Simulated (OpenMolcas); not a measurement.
# Excited-state calculation of CH₇NOSi (part 1 of 3)

System: CH₇NOSi, SMILES CO[SiH2]N.
Method: CASPT2/ANO-R1, sfX2C (OpenMolcas 26.06).

Some settings of this run were made unusual or wrong on purpose. The geometry comes from this level: PBE0-D4/def2-TZVP.

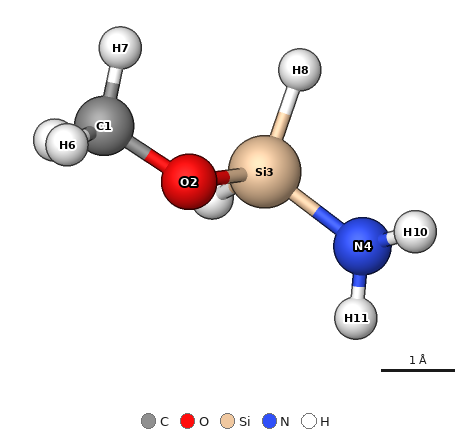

*The structure as given in the input (ball-and-stick view, seen at a tilt; atoms are numbered from 1 in the order of the input).*

The input:
```
>>> EXPORT MOLCAS_PRINT=2

&gateway
 coord=mol.xyz
 basis=ANO-R1
 group=NoSym
 ricd

&seward

&rasscf
 fileorb=$CurrDir/step2.RasOrb
 spin=1
 nactel=4 0 0
 inactive=19
 ras2=5
 ciroot=3 3 1
 orblisting=Nothing
 orbappear=Compact

&caspt2
 multistate=all
 shift=5
```

File mol.xyz:
```
11

C     -0.655300     1.711900     0.500200
O     -0.610600     0.508700    -0.227100
Si     0.533800    -0.642700     0.054300
N      0.344700    -2.006900    -0.943700
H      0.258400     2.302900     0.362300
H     -1.501500     2.301200     0.142400
H     -0.790700     1.531800     1.573800
H      0.421900    -1.079900     1.472300
H      1.874600    -0.055000    -0.212100
H     -0.403400    -2.661100    -0.783300
H      0.593600    -1.968000    -1.918400
```

Hardware: 1 thread of Intel Xeon @ 2.50GHz (Skylake/Cascade Lake), 96 GiB of memory available, shared host.

Run as:
```bash
export MOLCAS_MEM=1860
pymolcas step10.inp > step10.log
```

Log:
```
--- Start Module: gateway ---

                                              &GATEWAY

                       available to each process: 1.9 GB of memory, 1 thread

++    Symmetry information:
      ---------------------

                    Character Table for C1

                             E
                    a        1  x, y, xy, Rz, z, xz, Ry, yz, Rx, I
--

++    Basis set information:
      ----------------------

      Basis set label: C.ANO-R...3S2P1D.

      Electronic valence basis set:
      ------------------
      Associated Effective Charge   6.000000 au
      Associated Actual Charge      6.000000 au
      Nuclear Model: Finite nucleus - Gaussian distribution
        Gaussian exponent, Xi/bohr**(-2):  6.80775E+08

      Shell  nPrim  nBasis  Cartesian Spherical Contaminant
         s      12       3        X
         p       7       2        X
         d       3       1                 X

      Basis set label: O.ANO-R...3S2P1D.

      Electronic valence basis set:
      ------------------
      Associated Effective Charge   8.000000 au
      Associated Actual Charge      8.000000 au
      Nuclear Model: Finite nucleus - Gaussian distribution
        Gaussian exponent, Xi/bohr**(-2):  5.86314E+08

      Shell  nPrim  nBasis  Cartesian Spherical Contaminant
         s      13       3        X
         p       8       2        X
         d       4       1                 X

      Basis set label: SI.ANO-R...4S3P1D.

      Electronic valence basis set:
      ------------------
      Associated Effective Charge  14.000000 au
      Associated Actual Charge     14.000000 au
      Nuclear Model: Finite nucleus - Gaussian distribution
        Gaussian exponent, Xi/bohr**(-2):  4.34677E+08

      Shell  nPrim  nBasis  Cartesian Spherical Contaminant
         s      16       4        X
         p      11       3        X
         d       7       1                 X

      Basis set label: N.ANO-R...3S2P1D.

      Electronic valence basis set:
      ------------------
      Associated Effective Charge   7.000000 au
      Associated Actual Charge      7.000000 au
      Nuclear Model: Finite nucleus - Gaussian distribution
        Gaussian exponent, Xi/bohr**(-2):  6.28656E+08

      Shell  nPrim  nBasis  Cartesian Spherical Contaminant
         s      13       3        X
         p       8       2        X
         d       4       1                 X

      Basis set label: H.ANO-R...2S1P.

      Electronic valence basis set:
      ------------------
      Associated Effective Charge   1.000000 au
      Associated Actual Charge      1.000000 au
      Nuclear Model: Finite nucleus - Gaussian distribution
        Gaussian exponent, Xi/bohr**(-2):  2.12482E+09

      Shell  nPrim  nBasis  Cartesian Spherical Contaminant
         s       7       2        X
         p       4       1        X
--

++    Molecular structure info:
      -------------------------

                    ************************************************
                    **** Cartesian Coordinates / bohr, angstrom ****
                    ************************************************

     Center  Label                x              y              z                     x              y              z
        1      C1              -1.238338       3.235022       0.945241             -0.655300       1.711900       0.500200
        2      O2              -1.153867       0.961304      -0.429157             -0.610600       0.508700      -0.227100
        3      SI3              1.008736      -1.214527       0.102612              0.533800      -0.642700       0.054300
        4      N4               0.651389      -3.792491      -1.783335              0.344700      -2.006900      -0.943700
        5      H5               0.488305       4.351850       0.684648              0.258400       2.302900       0.362300
        6      H6              -2.837424       4.348638       0.269097             -1.501500       2.301200       0.142400
        7      H7              -1.494206       2.894682       2.974051             -0.790700       1.531800       1.573800
        8      H8               0.797275      -2.040715       2.782244              0.421900      -1.079900       1.472300
        9      H9               3.542481      -0.103935      -0.400811              1.874600      -0.055000      -0.212100
       10      H10             -0.762316      -5.028750      -1.480222             -0.403400      -2.661100      -0.783300
       11      H11              1.121741      -3.718981      -3.625251              0.593600      -1.968000      -1.918400

                    ***************************************
                    *    InterNuclear Distances / bohr    *
                    ***************************************

               1 C1            2 O2            3 SI3           4 N4            5 H5            6 H6
    1 C1       0.000000
    2 O2       2.658176        0.000000
    3 SI3      5.055477        3.113498        0.000000
    4 N4       7.771881        5.262253        3.214093        0.000000
    5 H5       2.072802        3.928498        5.620869        8.511629        0.000000
    6 H6       2.062617        3.846551        6.765313        9.091879        3.351592        0.000000
    7 H7       2.073010        3.928818        5.603167        8.482605        3.360812        3.351864
    8 H8       5.945730        4.809591        2.812068        4.892291        6.735003        7.768576
    9 H9       5.984707        4.815726        2.811888        4.886229        5.510012        7.808800
   10 H10      8.625509        6.094161        4.493360        1.902307        9.708058        9.762254
   11 H11      8.649712        6.107248        4.492440        1.902443        9.171411        9.794254

               7 H7            8 H8            9 H9           10 H10          11 H11
    7 H7       0.000000
    8 H8       5.444798        0.000000
    9 H9       6.763846        4.628078        0.000000
   10 H10      9.119046        5.434086        6.629495        0.000000
   11 H11      9.702294        6.631579        5.415307        3.141069        0.000000

                    *******************************************
                    *    InterNuclear Distances / angstrom    *
                    *******************************************

               1 C1            2 O2            3 SI3           4 N4            5 H5            6 H6
    1 C1       0.000000
    2 O2       1.406646        0.000000
    3 SI3      2.675243        1.647592        0.000000
    4 N4       4.112702        2.784665        1.700825        0.000000
    5 H5       1.096880        2.078872        2.974436        4.504160        0.000000
    6 H6       1.091490        2.035507        3.580050        4.811215        1.773586        0.000000
    7 H7       1.096990        2.079041        2.965068        4.488801        1.778465        1.773730
    8 H8       3.146345        2.545126        1.488082        2.588889        3.564010        4.110954
    9 H9       3.166970        2.548372        1.487987        2.585681        2.915773        4.132239
   10 H10      4.564423        3.224891        2.377784        1.006658        5.137283        5.165962
   11 H11      4.577231        3.231816        2.377297        1.006730        4.853302        5.182896

               7 H7            8 H8            9 H9           10 H10          11 H11
    7 H7       0.000000
    8 H8       2.881263        0.000000
    9 H9       3.579273        2.449073        0.000000
   10 H10      4.825591        2.875595        3.508178        0.000000
   11 H11      5.134233        3.509280        2.865657        1.662182        0.000000

                    **************************************
                    *    Valence Bond Angles / degree    *
                    **************************************
                          Atom centers                 Phi
                      2 O2       1 C1       5 H5       111.68
                      2 O2       1 C1       6 H6       108.48
                      2 O2       1 C1       7 H7       111.69
                      5 H5       1 C1       6 H6       108.28
                      5 H5       1 C1       7 H7       108.32
                      6 H6       1 C1       7 H7       108.29
                      8 H8       3 SI3      9 H9       110.76
                     10 H10      4 N4      11 H11      111.29
--

            Nuclear Potential Energy            180.91558622 au

--- Stop Module: gateway /rc=_RC_ALL_IS_WELL_ ---
--- Module gateway spent 1 second ---

--- Start Module: seward ---

                                              &SEWARD

                       available to each process: 1.9 GB of memory, 1 thread

               SEWARD will generate:
                  Multipole Moment integrals up to order  2
                  Kinetic Energy integrals
                  Nuclear Attraction integrals (finite nuclei - Gaussian type)
                  One-Electron Hamiltonian integrals
                  Velocity integrals
                  Relativistic X2C integrals
                  Orbital angular momentum around (  0.0635  -0.4178  -0.2130 )
                  Velocity quadrupole around (  0.0635  -0.4178  -0.2130 )
                  Atomic mean-field integrals
                  RI decomposed two-electron repulsion integrals stored Cholesky style
                   - acCD auxiliary basis
                   - CD Threshold:   1.00E-04

                   Integrals are discarded if absolute value <: 1.00E-14
                   Integral cutoff threshold is set to       <: 1.00E-16

            Nuclear Potential Energy            180.91558622 au

      Basis set specifications :
      Symmetry species         a
      Basis functions           95

--- Stop Module: seward /rc=_RC_ALL_IS_WELL_ ---
--- Module seward spent 4 seconds ---

--- Start Module: rasscf ---

                                              &RASSCF

                       available to each process: 1.9 GB of memory, 1 thread

      Header of the ONEINT file:
      --------------------------

      OrdInt status: non-squared

      Cartesian coordinates in angstrom:
      -----------------------------------------------------
      No.  Label        X            Y            Z
      -----------------------------------------------------
       1   C1        -0.65530000   1.71190000   0.50020000
       2   O2        -0.61060000   0.50870000  -0.22710000
       3   SI3        0.53380000  -0.64270000   0.05430000
       4   N4         0.34470000  -2.00690000  -0.94370000
       5   H5         0.25840000   2.30290000   0.36230000
       6   H6        -1.50150000   2.30120000   0.14240000
       7   H7        -0.79070000   1.53180000   1.57380000
       8   H8         0.42190000  -1.07990000   1.47230000
       9   H9         1.87460000  -0.05500000  -0.21210000
      10   H10       -0.40340000  -2.66110000  -0.78330000
      11   H11        0.59360000  -1.96800000  -1.91840000
      -----------------------------------------------------
      Nuclear repulsion energy =  180.91558622

++    Wave function specifications:
      -----------------------------

      Number of closed shell electrons          38
      Number of electrons in active shells       4
      Max number of holes in RAS1 space          0
      Max nr of electrons in RAS3 space          0
      Number of inactive orbitals               19
      Number of active orbitals                  5
      Number of secondary orbitals              71
      Spin quantum number                      0.0
      State symmetry                             1
--

++    Orbital specifications:
      -----------------------

      Symmetry species                           1
                                                 a
      Frozen orbitals                            0
      Inactive orbitals                         19
      Active orbitals                            5
      RAS1 orbitals                              0
      RAS2 orbitals                              5
      RAS3 orbitals                              0
      Secondary orbitals                        71
      Deleted orbitals                           0
      Number of basis functions                 95
--

++    CI expansion specifications:
      ----------------------------

      Number of CSFs                            50
      Number of spin combinations               55
      Number of determinants                   100
      Number of root(s) required                 3
      Root chosen for geometry opt.              3
      CI roots used                              1     2     3
      weights                                0.333 0.333 0.333
      highest root included in the CI            3
      max. size of the explicit Hamiltonian     50
--

++    Optimization specifications:
      ----------------------------

      RASSCF algorithm: LK RI/DF
      Maximum number of macro iterations       200
      Maximum number of SX iterations          100
      Threshold for RASSCF energy            1.000E-08
      Threshold for max MO rotation          1.000E-01
      Threshold for max BLB element          1.000E-04
      Level shift parameter                  5.000E-01
      Make Quasi-Newton update
--

      The MO-coefficients are taken from the file:
      step2.RasOrb
      Title: RASSCF average (pseudo-natural) orbitals

      Total molecular charge    0.00

      ************************************************************************************************************************
      *                                            Wave function control section                                             *
      ************************************************************************************************************************

                                         RASSCF iterations: Energy and convergence statistics
                                         ----------------------------------------------------

          iter iter root      energy       change     param      element    value   shift minimum  type update hh:mm:ss
 Nr of preliminary CI iterations:   1
        1   1    4    0  -460.84619470    0.00E+00   2.50E-05   20  41 1 -1.91E-06   0.34   0.00    SX    NO    0:00:00
        2   1    4    0  -460.84619470   -3.10E-10   9.04E-06   24  31 1  1.35E-06   0.34   0.00    SX    NO    0:00:00
        3   1    3    0  -460.84619470   -1.04E-10   5.38E-06   24  31 1  1.08E-06   0.34   0.00    SX    NO    0:00:00
        4   1    3    0  -460.84619470   -5.82E-11   4.54E-06   24  31 1  8.54E-07   0.34   0.00    SX    NO    0:00:00
      Convergence after  4 iterations
        5   1    3    0  -460.84619470   -3.46E-11   4.54E-06   24  31 1  6.71E-07   0.34   0.00    SX    NO    0:00:00
```

Cost: the OpenMolcas run behind this (11 atoms in its input) took 19 s of wall time on one thread of Intel Xeon Platinum 8259CL (Skylake/Cascade Lake). The machine was shared with other jobs.
